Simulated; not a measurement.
The input:

```
crystal:
  lattice:
    - [5.8459325534, 0.0, 0.0]
    - [-2.9229662767, 5.0627261, 0.0]
    - [0.0, 0.0, 8.1567159788]
  atoms:
    - { symbol: W, position: [0.0, 0.0, 0.5], spin: 4.48 }
    - { symbol: Br, position: [0.3333333333, 0.6666666667, 0.6854754411] }
    - { symbol: Br, position: [0.3333333333, 0.6666666667, 0.3145245589] }
    - { symbol: Br, position: [0.6666666667, 0.3333333333, 0.3145245589] }
    - { symbol: Br, position: [0.6666666667, 0.3333333333, 0.6854754411] }
    - { symbol: Br, position: [0.3333333333, 0.6666666667, 0.0] }
    - { symbol: Br, position: [0.6666666667, 0.3333333333, 0.0] }
basis:
  ecutwfc: 420
kpoints:
  mp_grid: { grid: [6, 6, 6] }
  band_path:
    path:
      - [[0.0, 0.0, 0.0], [0.5, 0.0, 0.0], [0.33333333, 0.33333333, 0.0], [0.0, 0.0, 0.0], [0.0, 0.0, 0.5], [0.5, 0.0, 0.5], [0.33333333, 0.33333333, 0.5], [0.0, 0.0, 0.5]]
      - [[0.5, 0.0, 0.5], [0.5, 0.0, 0.0]]
      - [[0.33333333, 0.33333333, 0.5], [0.33333333, 0.33333333, 0.0]]
    npoints: 14
hamiltonian:
  xc: pbe
scf:
  occupations: { method: gaussian, width: 0.1 }
  n_extra_bands: 17
output:
  forces: true
  stress: true
  eigenvalues: true
  populations: true
  dos: { projected: true, de: 0.02, nscf_kmesh: { grid: [8, 8, 8] } }
  bader: true
  write_density: true
  write_potential: true
  elf: true
  volumetric_format: npy
magnetization:
  spin_polarized: true
checkpoint:
  read: start.run
  write: ck
  compress: false
  write_wavefunctions: false
  write_every: 100000
```

Command:
```bash
dft run input.yaml --threads 1 --pin off --max-ram 2560MiB --backend cpu --events-out ev --progress --plain --runs-dir out
```

Predict the main features of the band structure and density of states. The path is Γ–M–K–Γ–A–L–H–A|L–M|H–K.

A metal: bands cross the Fermi level along this path. At M the nearest levels lie 0.21 eV below and 0.28 eV above the Fermi level. The density of states at the Fermi level isn't well fixed here: it changes fast, and within 0.3 eV it runs from 3.8 to 11 per eV and cell. By projected weight, the states within 0.3 eV of the Fermi level are W 5d (50 %) and Br 4p (40 %).

The structure is an invented one, so it need not be a known or stable phase. Spin-orbit coupling is left out, which matters for W.

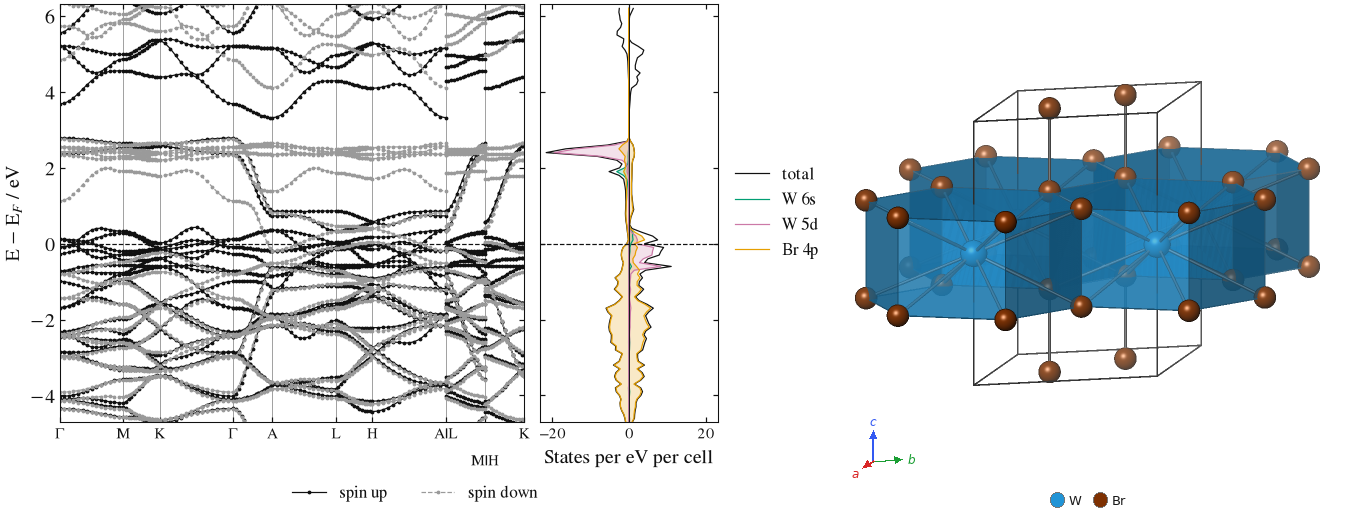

Band structure and density of states, beside the structure. Energies are counted from the Fermi level. The partial curves are projected on Löwdin-orthogonalised atomic shells; they sum to less than the total at higher energies, where shells without a projector contribute. Spin-down states are drawn negative.

Cost: the run behind this (7 atoms in its input, 3 SCF iterations) took 96 s on one thread of Intel Xeon 6975P-C (Granite Rapids), with a peak memory of 1.4 GiB. The host was shared, and the program was a development build.
